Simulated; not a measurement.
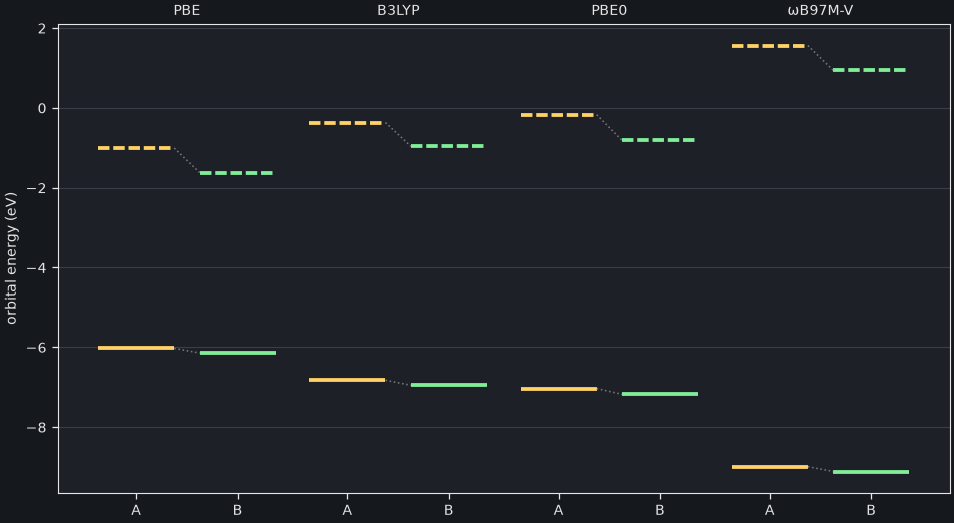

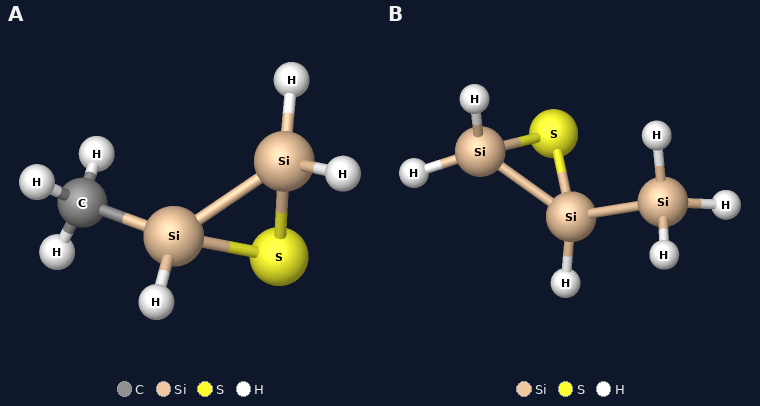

One change: A, CH₆SSi₂ (SMILES C[Si@@H]1[SiH2]S1), becomes B, Si₃H₆S (SMILES [SiH3][Si@H]1[SiH2]S1). CH₃ on Si is replaced by SiH₃. HOMO (solid) and LUMO (dashed) computed in def2-TZVPP at PBE0-D4/def2-TZVP geometries, both minima by their frequencies, gas phase. Empty levels above zero depend strongly on the basis.

What does the change do to HOMO and LUMO?

Answer. PBE: the HOMO falls by 0.12 eV, the LUMO falls by 0.61 eV, and the separation goes from 5.02 to 4.52 eV. B3LYP: the HOMO falls by 0.13 eV, the LUMO falls by 0.60 eV, and the separation goes from 6.46 to 5.99 eV. PBE0: the HOMO falls by 0.14 eV, the LUMO falls by 0.64 eV, and the separation goes from 6.86 to 6.36 eV. ωB97M-V: the HOMO falls by 0.12 eV, the LUMO falls by 0.62 eV, and the separation goes from 10.55 to 10.05 eV.

Do the functionals agree on the effect?

Answer. They agree on the direction for both levels; the HOMO shift lies between −0.14 and −0.12 eV and the LUMO shift between −0.64 and −0.60 eV, while the separations themselves differ by up to 5.5 eV between functionals.
